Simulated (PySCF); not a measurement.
# C₅H₄F₃NS: a tour of settings, part 2 of 2

PySCF 2.14.0. Atoms count from 0.

## 5. J couplings: PBE0/def2-SVPD

Job settings and geometry (Å):

```
{"job": {"kind": "j", "xc": "PBE0", "basis": "def2-SVPD"}, "charge": 0, "multiplicity": 1}
C     -2.400196    -0.331812    -1.602025
S     -1.791632    -0.432708     0.110924
C     -0.123532    -0.010617    -0.123287
F      0.233558     0.252262    -1.385725
C      0.794243     0.062062     0.864525
C      0.431731    -0.213216     2.198171
N      0.154447    -0.433926     3.287774
C      2.228587     0.435465     0.590251
F      3.071120    -0.547883     0.985723
F      2.584206     1.542222     1.284414
H     -2.271525     0.677905    -1.979270
H     -1.871456    -1.048396    -2.222742
H     -3.454297    -0.583113    -1.553548
H      2.414069     0.631285    -0.477350
```

Level: PBE0/def2-SVPD indirect spin-spin coupling, non-relativistic, gas phase.

The program printed:

```text
coarse grid: 13856 points
cycle   1  E = -943.8864021102  dE =  1.546e+00  |g| = 8.598e-01  |ddm| = 5.900e+00
cycle   2  E = -943.4769061234  dE =  4.095e-01  |g| = 1.629e+00  |ddm| = 4.199e+00
cycle   3  E = -944.0239563114  dE = -5.471e-01  |g| = 2.737e-01  |ddm| = 3.230e+00
cycle   4  E = -944.0384689545  dE = -1.451e-02  |g| = 9.696e-02  |ddm| = 4.886e-01
cycle   5  E = -944.0402127743  dE = -1.744e-03  |g| = 2.974e-02  |ddm| = 1.539e-01
cycle   6  E = -944.0404164821  dE = -2.037e-04  |g| = 8.075e-03  |ddm| = 6.577e-02
cycle   7  E = -944.0404302521  dE = -1.377e-05  |g| = 2.428e-03  |ddm| = 1.677e-02
cycle   8  E = -944.0404315597  dE = -1.308e-06  |g| = 4.414e-04  |ddm| = 4.691e-03
final grid: 135080 points
cycle   9  E = -944.1495121936  dE = -3.549e-05  |g| = 9.397e-03  |ddm| = 1.149e-01
cycle  10  E = -944.1494942560  dE =  1.794e-05  |g| = 1.318e-02  |ddm| = 3.442e-02
cycle  11  E = -944.1495321637  dE = -3.791e-05  |g| = 1.397e-03  |ddm| = 2.008e-02
cycle  12  E = -944.1495324919  dE = -3.282e-07  |g| = 6.646e-04  |ddm| = 3.173e-03
cycle  13  E = -944.1495325847  dE = -9.277e-08  |g| = 1.704e-04  |ddm| = 1.180e-03
cycle  14  E = -944.1495325903  dE = -5.613e-09  |g| = 5.130e-05  |ddm| = 2.758e-04
cycle  15  E = -944.1495325910  dE = -6.787e-10  |g| = 1.335e-05  |ddm| = 1.724e-04
converged SCF energy = -944.1495325910

Indirect spin-spin couplings (Hz)
  i      j    bonds     total        FC       PSO       DSO        SD
  0 C    3 F    3     38.836    39.722    -1.250     0.221     0.142
  0 C    8 F    5     -0.356    -0.284     0.120    -0.165    -0.028
  0 C    9 F    5     -0.362    -0.290     0.120    -0.165    -0.028
  0 C   10 H    1    179.359   178.128     0.458     0.773         -
  0 C   11 H    1    179.321   178.088     0.459     0.773         -
  0 C   12 H    1    176.663   175.369     0.578     0.715         -
  1 S    3 F    2    -24.819    -7.274   -17.412    -0.018    -0.114
  1 S    8 F    4      1.766     2.076     0.376    -0.050    -0.636
  1 S    9 F    4      1.766     2.074     0.377    -0.050    -0.636
  1 S   10 H    2     -0.447    -0.535     0.124    -0.037         -
  1 S   11 H    2     -0.447    -0.533     0.122    -0.036         -
  1 S   12 H    2      5.550     5.108     0.469    -0.027         -
  1 S   13 H    4     -0.173    -0.110    -0.002    -0.061         -
  2 C    3 F    1   -495.275  -470.467   -22.104     1.204    -3.908
  2 C    8 F    3     19.951    20.436     1.721    -0.085    -2.122
  2 C    9 F    3     19.957    20.443     1.721    -0.085    -2.122
  2 C   10 H    3      1.878     1.962    -0.207     0.124         -
  2 C   11 H    3      1.852     1.935    -0.206     0.123         -
  2 C   12 H    3     10.821    11.070     0.147    -0.396         -
  2 C   13 H    3      2.293     2.419    -0.413     0.286         -
  3 F    4 C    2     73.892    82.254   -16.773     0.070     8.340
  3 F    5 C    3     11.776    12.804     0.114    -0.212    -0.930
  3 F    6 N    4     -7.767    -4.734    -0.237     0.132    -2.928
  3 F    7 C    3     21.668    23.150    -2.176     0.330     0.364
  3 F    8 F    4     10.328    20.534    -8.299    -0.384    -1.524
  3 F    9 F    4     10.323    20.528    -8.294    -0.384    -1.527
  3 F   10 H    4      2.542     2.618    -1.368     1.184     0.108
  3 F   11 H    4      2.520     2.597    -1.360     1.178     0.106
  3 F   12 H    4      7.832     8.804     0.384    -1.246    -0.111
  3 F   13 H    4      1.189     0.782    -1.581     2.089    -0.101
  4 C    8 F    2     53.417    53.527    -1.900     0.203     1.586
  4 C    9 F    2     53.457    53.564    -1.899     0.203     1.588
  4 C   10 H    4      0.786     0.899     0.069    -0.182         -
  4 C   11 H    4      0.791     0.904     0.069    -0.182         -
  4 C   12 H    4      0.276     0.393     0.202    -0.319         -
  4 C   13 H    2      5.300     5.424    -0.314     0.190         -
  5 C    8 F    3      4.904     5.388    -0.630     0.185    -0.039
  5 C    9 F    3      4.871     5.356    -0.630     0.185    -0.040
  5 C   10 H    5     -0.725    -0.643     0.076    -0.159         -
  5 C   11 H    5     -0.727    -0.644     0.076    -0.158         -
  5 C   12 H    5      0.199     0.311     0.086    -0.198         -
  5 C   13 H    3      6.899     6.984     0.238    -0.322         -
  6 N    8 F    4      1.101     1.340    -0.165     0.050    -0.124
  6 N    9 F    4      1.107     1.346    -0.165     0.050    -0.124
  6 N   13 H    4     -0.306    -0.313    -0.172     0.178         -
  7 C    8 F    1   -363.961  -364.311   -10.437     1.176     9.611
  7 C    9 F    1   -363.870  -364.220   -10.437     1.176     9.611
  7 C   10 H    5     -0.380    -0.366     0.055    -0.070         -
  7 C   11 H    5     -0.382    -0.367     0.055    -0.070         -
  7 C   12 H    5      0.902     0.975     0.124    -0.197         -
  7 C   13 H    1    226.512   225.649    -0.753     1.615         -
  8 F    9 F    2    569.005   396.353   102.227    -0.333    70.758
  8 F   10 H    6      1.689     1.894     0.456    -0.667     0.006
  8 F   11 H    6      1.056     1.157     0.275    -0.368    -0.008
  8 F   13 H    2     69.706    72.868     0.458    -0.539    -3.080
  9 F   10 H    6      1.051     1.152     0.276    -0.369    -0.008
  9 F   11 H    6      1.696     1.902     0.456    -0.668     0.006
  9 F   13 H    2     69.711    72.873     0.457    -0.539    -3.080
 10 H   11 H    2    -10.653   -10.400     2.087    -2.340         -
 10 H   12 H    2    -13.368   -13.093     2.211    -2.487         -
 11 H   12 H    2    -13.375   -13.101     2.211    -2.486         -
 12 H   13 H    6     -0.308    -0.027     0.556    -0.838         -
```

Run time: 2 min. Hardware: 1 thread of Arm Neoverse N1, shared host; peak memory 1.1 GiB.

This basis has no tight s functions, so the Fermi-contact terms are rough.

Key values: J(F8,F9) 569.0 Hz, J(C2,F3) -495.3 Hz, J(C7,F8) -363.9 Hz (means over like pairs).

## 6. Ultraviolet spectrum: CAM-B3LYP/def2-SVPD

Settings changed since step 5:

```diff
@@ -1,2 +1,2 @@
-{"job": {"kind": "j", "xc": "PBE0", "basis": "def2-SVPD"}, "charge": 0, "multiplicity": 1}
+{"job": {"kind": "uv", "xc": "CAM-B3LYP", "basis": "def2-SVPD", "nstates": 1, "ntriplets": 0, "tda": false, "scf": {"level_shift": 0.2}, "grid": 1}, "charge": 0, "multiplicity": 1}
 C     -2.400196    -0.331812    -1.602025
```

Method: TDDFT CAM-B3LYP/def2-SVPD, vertical, gas phase, core orbitals frozen in the response.

The program printed:

```text
final grid: 63128 points
cycle   1  E = -944.3458735408  dE =  1.842e+00  |g| = 1.181e+00  |ddm| = 5.573e+00
cycle   2  E = -944.3741876328  dE = -2.831e-02  |g| = 1.279e+00  |ddm| = 3.555e+00
cycle   3  E = -944.6595101523  dE = -2.853e-01  |g| = 2.418e-01  |ddm| = 1.703e+00
cycle   4  E = -944.6722841447  dE = -1.277e-02  |g| = 6.505e-02  |ddm| = 5.931e-01
cycle   5  E = -944.6733019123  dE = -1.018e-03  |g| = 1.271e-02  |ddm| = 1.373e-01
cycle   6  E = -944.6733697085  dE = -6.780e-05  |g| = 5.844e-03  |ddm| = 4.456e-02
cycle   7  E = -944.6733844842  dE = -1.478e-05  |g| = 2.213e-03  |ddm| = 1.644e-02
cycle   8  E = -944.6733876960  dE = -3.212e-06  |g| = 1.025e-03  |ddm| = 7.595e-03
cycle   9  E = -944.6733885063  dE = -8.103e-07  |g| = 4.247e-04  |ddm| = 4.054e-03
cycle  10  E = -944.6733887003  dE = -1.940e-07  |g| = 1.837e-04  |ddm| = 1.794e-03
cycle  11  E = -944.6733887482  dE = -4.793e-08  |g| = 7.808e-05  |ddm| = 8.603e-04
cycle  12  E = -944.6733887579  dE = -9.667e-09  |g| = 3.840e-05  |ddm| = 3.613e-04
cycle  13  E = -944.6733887600  dE = -2.095e-09  |g| = 2.430e-05  |ddm| = 1.781e-04
cycle  14  E = -944.6733887605  dE = -5.348e-10  |g| = 8.359e-06  |ddm| = 7.996e-05
level shift removed, Fock matrix diagonalised once more
converged SCF energy = -944.6733887605

Static polarisability (au): isotropic 90.576, principal 60.748 86.379 124.600

Singlet excitations
state   eV       nm        f      main configurations
  1   5.1618    240.2   0.37558   H->L 0.96
```

It took 73 s on 1 thread of Arm Neoverse N1, shared host; peak memory 1.4 GiB.

This run: HOMO -8.73 eV, LUMO -0.78 eV; lowest singlet 5.16 eV.

## 7. Side by side: electronic excitations

Excitations and ground-state properties, with basis size and wall time:

```tsv
run	lowest singlet (eV)	brightest (eV)	f	gap (eV)	α (Å³)	μ (D)	functions	time
PBE0/ANO-RCC-VDZP	5.01	5.13	0.360	5.66	12.13	6.83	164	70 s
CAM-B3LYP/def2-SVPD	5.16	5.16	0.376	7.95	13.42	6.86	248	73 s
```

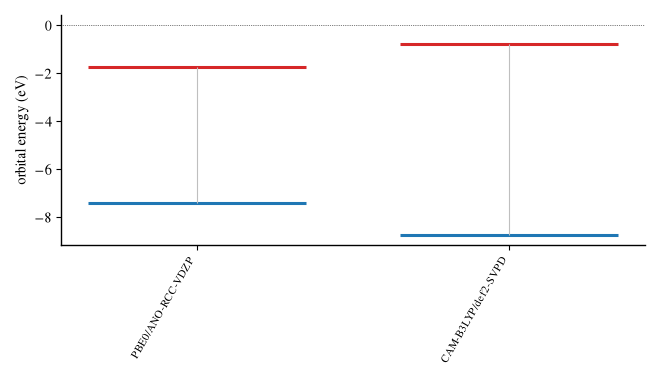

HOMO (blue) and LUMO (red) run by run.

## 8. Comparing the runs: spin-spin couplings

Couplings (Hz), each a mean over the pairs like the one named, with basis size and wall time:

```tsv
run	C2–F3	C7–F8	F8–F9	C7–H13	C0–H10	F8–H13	F3–C4	functions	time
BHandHLYP/6-31G*	-256.9	-197.3	355.4	205.9	162.1	56.7	44.7	152	63 s
PBE/IGLO-II	-437.9	-356.9	200.0	166.4	129.7	52.6	11.2	257	88 s
PBE0/def2-SVPD	-495.3	-363.9	569.0	226.5	178.4	69.7	73.9	248	2 min
```

## 9. Results

What follows sums up all 2 parts.

```
                                        quantity                        value
              lowest singlet (PBE0/ANO-RCC-VDZP)  5.01 eV (247 nm), f = 0.000
        brightest single state of those computed  state 2, 5.13 eV, f = 0.360
                                  lowest triplet                      3.33 eV
largest coupling of the table (BHandHLYP/6-31G*)      ²J(F,F) F8–F9, 355.4 Hz
                     range of the lowest singlet              5.01 to 5.16 eV
         range of J(C2,F3), mean over like pairs          -495.3 to -256.9 Hz
```

What this shows: Single values in the summary come from the first sound run of each kind (PBE0/ANO-RCC-VDZP; BHandHLYP/6-31G*), which need not be the best level. The lowest singlet, at 5.01 eV, is HOMO→LUMO+1 0.95 and is dark; of the 12 states computed, the strongest absorption comes from state 2 at 5.13 eV. The lowest triplet lies 1.68 eV below the lowest singlet (triplets in Tamm-Dancoff, singlets in full TDDFT). In the run at BHandHLYP/6-31G*, the largest coupling of the table is F8–F9, 355.4 Hz, of which the Fermi-contact term gives 176.6 Hz. Couplings across rotatable bonds belong to this one conformer; where others are populated, the observed values are averages. Density functionals describe couplings to fluorine poorly, F–F couplings above all, so those rows are rough. The lowest singlet runs from 5.01 eV (PBE0/ANO-RCC-VDZP) to 5.16 eV (CAM-B3LYP/def2-SVPD), while the orbital gap spans 5.66 to 7.95 eV. The lowest state need not be the same one in every run. The runs solved for a few states only, so the brightest column depends on that window. The coupling C2–F3, as a mean over pairs of its kind, runs from -495.3 Hz (PBE0/def2-SVPD) to -256.9 Hz (BHandHLYP/6-31G*). Couplings from bases without tight functions are rough.
